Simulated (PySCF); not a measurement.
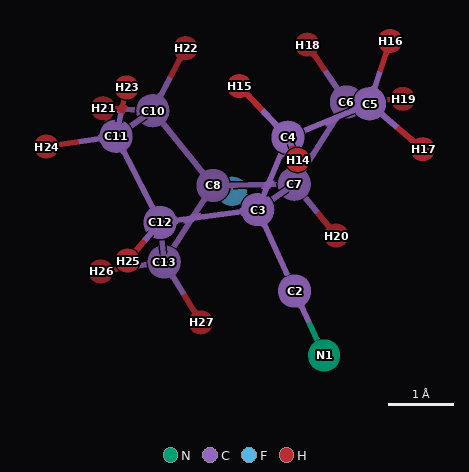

Fig. 1: The structure as given in the input (ball-and-stick view, seen at a tilt; atoms are numbered from 1 in the order of the input).

**Excited-state calculation, with input and output: C11H14FN**

- system: C11H14FN
- method: TDDFT CAM-B3LYP/def2-SVPD, vertical, gas phase, core orbitals frozen in the response (PySCF 2.14.0)

The geometry comes from this level: PBE0-D3(BJ)/def2-SVP.

Input:
```
{"job": {"kind": "uv", "xc": "CAM-B3LYP", "basis": "def2-SVPD", "ip": false}, "charge": 0, "multiplicity": 1}
N     -2.498862    -0.139363    -2.485006
C     -1.689494     0.036558    -1.674885
C     -0.673684     0.268411    -0.649609
C     -1.019881     1.560827     0.120323
C     -1.865366     1.066293     1.291609
C     -1.143143    -0.204689     1.741818
C     -0.718028    -0.876328     0.434439
C      0.665236    -1.524593     0.271951
F      0.706442    -2.780531     0.810423
C      1.788953    -0.625355     0.785266
C      1.843645     0.484832    -0.288140
C      0.741471     0.082972    -1.281031
C      0.862096    -1.444953    -1.246577
H     -1.526354     2.303774    -0.511410
H     -0.097127     2.024880     0.498833
H     -1.972260     1.815159     2.090872
H     -2.880734     0.819356     0.938005
H     -0.265887     0.067577     2.349735
H     -1.768220    -0.861261     2.362885
H     -1.453971    -1.642318     0.148505
H      2.715629    -1.216426     0.820422
H      1.607449    -0.249627     1.801490
H      1.716918     1.495793     0.121844
H      2.810781     0.482694    -0.811720
H      0.833713     0.560198    -2.265531
H      1.847132    -1.815936    -1.566914
H      0.074947    -1.969183    -1.808467
```

The first line tells a small driver script what to run in PySCF; the rest is the geometry in Å.

Run as:
```bash
OMP_NUM_THREADS=2 python <driver script> task.json out
```

Output:
```
coarse grid: 22776 points
cycle   1  E = -581.2731393791  dE =  2.397e+00  |g| = 6.899e-01  |ddm| = 1.627e+01
cycle   2  E = -581.1639899218  dE =  1.091e-01  |g| = 1.059e+00  |ddm| = 3.312e+00
cycle   3  E = -581.3798598130  dE = -2.159e-01  |g| = 1.457e-01  |ddm| = 2.349e+00
cycle   4  E = -581.3834816191  dE = -3.622e-03  |g| = 7.609e-02  |ddm| = 5.559e-01
cycle   5  E = -581.3846135165  dE = -1.132e-03  |g| = 1.510e-02  |ddm| = 1.894e-01
cycle   6  E = -581.3846547761  dE = -4.126e-05  |g| = 4.447e-03  |ddm| = 5.542e-02
cycle   7  E = -581.3846590328  dE = -4.257e-06  |g| = 7.921e-04  |ddm| = 2.267e-02
final grid: 221096 points
cycle   8  E = -581.4961516734  dE = -1.009e-04  |g| = 5.370e-03  |ddm| = 5.245e-01
cycle   9  E = -581.4961501319  dE =  1.542e-06  |g| = 6.454e-03  |ddm| = 5.472e-02
cycle  10  E = -581.4961588982  dE = -8.766e-06  |g| = 7.473e-04  |ddm| = 2.610e-02
cycle  11  E = -581.4961589414  dE = -4.322e-08  |g| = 6.184e-04  |ddm| = 3.541e-03
cycle  12  E = -581.4961590138  dE = -7.233e-08  |g| = 1.760e-04  |ddm| = 1.781e-03
cycle  13  E = -581.4961590202  dE = -6.433e-09  |g| = 2.471e-05  |ddm| = 4.199e-04
cycle  14  E = -581.4961590203  dE = -1.421e-10  |g| = 7.965e-06  |ddm| = 1.609e-04
```

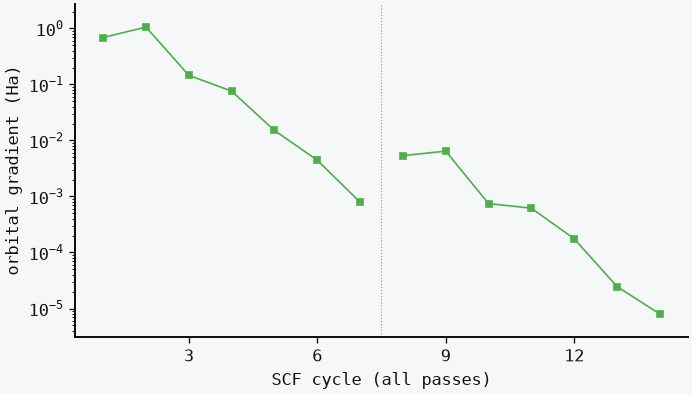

Fig. 2: Convergence of the self-consistent field: orbital gradient against the SCF cycle. The dotted line marks the change from a coarse to the final integration grid. The first 7 cycles use a coarse grid, the final grid takes over at cycle 8, and the field converges after 14 cycles in all.

```
converged SCF energy = -581.4961590203

Static polarisability (au): isotropic 117.620, principal 107.077 118.122 127.662

Singlet excitations
state   eV       nm        f      main configurations
  1   7.5617    164.0   0.00045   H->L+4 0.23, H-3->L+4 0.10
  2   7.8954    157.0   0.00226   H-3->L+4 0.10
  3   7.9279    156.4   0.00829   H-2->L+4 0.10
  4   8.4935    146.0   0.01262   H->L 0.62, H->L+2 0.15
  5   8.5908    144.3   0.00406   H-1->L 0.73
  6   8.6353    143.6   0.00537   H-2->L 0.65
  7   8.8284    140.4   0.00110   H-3->L 0.56
  8   8.9640    138.3   0.00054   H-1->L+3 0.21, H-1->L+1 0.11, H->L+1 0.09
  9   8.9967    137.8   0.00428   H-2->L+2 0.16, H-1->L+2 0.13, H->L+1 0.09
 10   9.0053    137.7   0.01013   H->L+3 0.12, H-1->L+1 0.11, H-3->L+2 0.10

Triplet excitations (Tamm-Dancoff, eV): 6.2921 6.8470 6.8574 7.6301
```

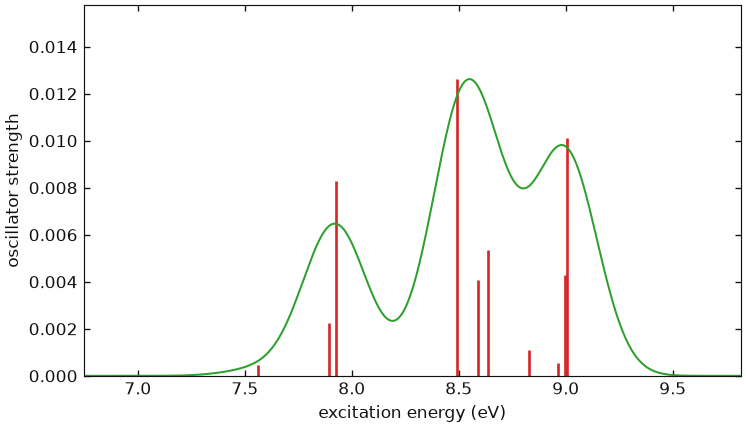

Fig. 3: Computed excitations as sticks (degenerate states added up, dark ones marked on the axis), with a Gaussian envelope of 0.35 eV full width at half maximum, scaled to the tallest. Of the 10 states the lowest lies at 7.56 eV (f = 0.000); the strongest line is at 8.49 eV, or 146 nm (f = 0.013).

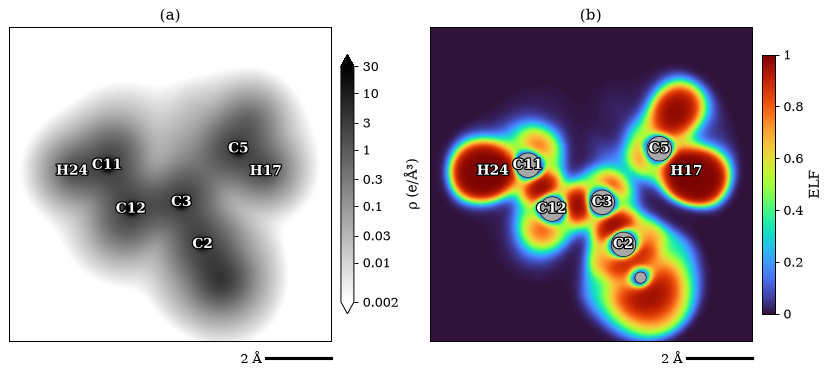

Fig. 4: (a) electron density; (b) ELF on the plane of atoms C3, C12 and C11. Grey discs, where drawn, cover atomic cores. The section cuts through C and H sites. C–C (1.54 Å): ρ is about 1.6 e/Å³ halfway; the ELF peaks at about 0.95 between the atoms, which marks localised, shared-pair bonding.

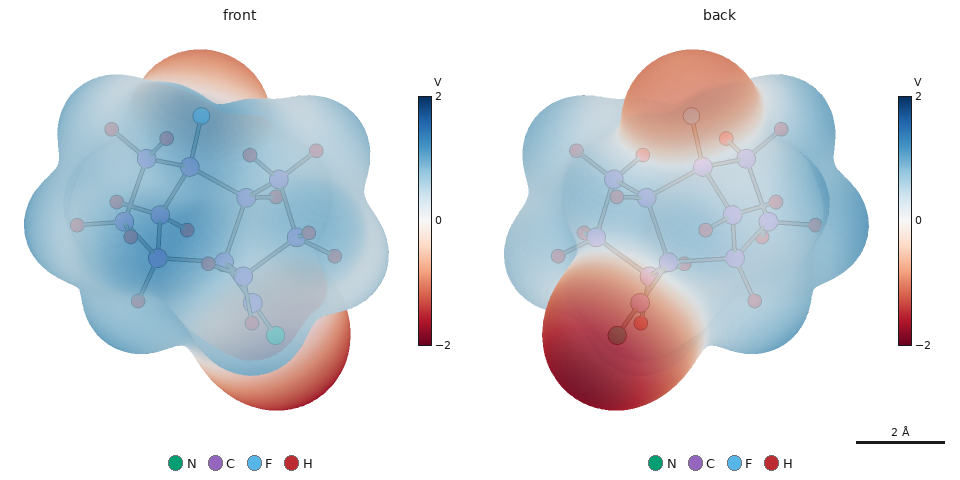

Fig. 5: The molecular electrostatic potential painted on the density surface at 0.002 e/bohr³, seen at a tilt and from behind; the colour scale runs from red (negative) to blue (positive). Its dipole moment is 4.37 D.

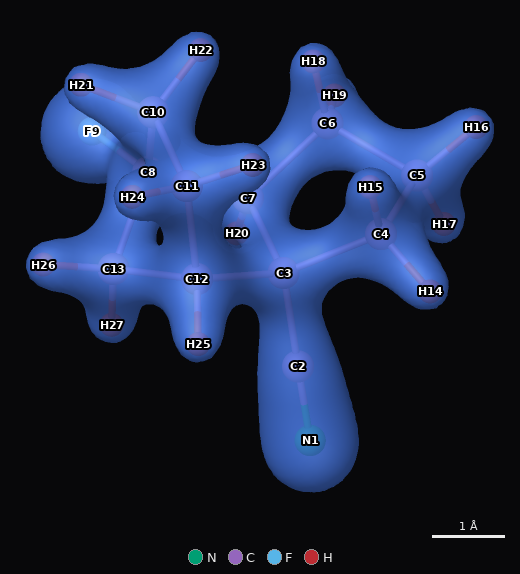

Fig. 6: Isosurface of the electron density at 1 e/Å³ (blue), seen at a tilt. At this value the surface is in one piece. On the grid the lowest density along these lines, outside the cores, is 3.2 e/Å³ (C–N, 1.16 Å), 1.6 e/Å³ (C–F, 1.37 Å), 1.8 e/Å³ (C–C, 1.46 Å) and 1.9 e/Å³ (C–H, 1.10 Å).

Summary:

| quantity | value |
| --- | --- |
| outcome | converged |
| total energy | −581.496159 hartree |
| HOMO | −10.16 eV |
| LUMO | 0.97 eV |
| dipole moment | 4.37 D |
| mean polarisability | 117.62 a.u. |
| lowest singlet excitation | 7.56 eV |
| hardware | 2 CPU threads, shared host |
| wall time | 3.2 min (CPU time 6.9 min) |
| peak memory | 2.7 GiB |

Hardware: 2 threads of Intel Xeon Platinum 8488C. The machine was shared with other jobs.
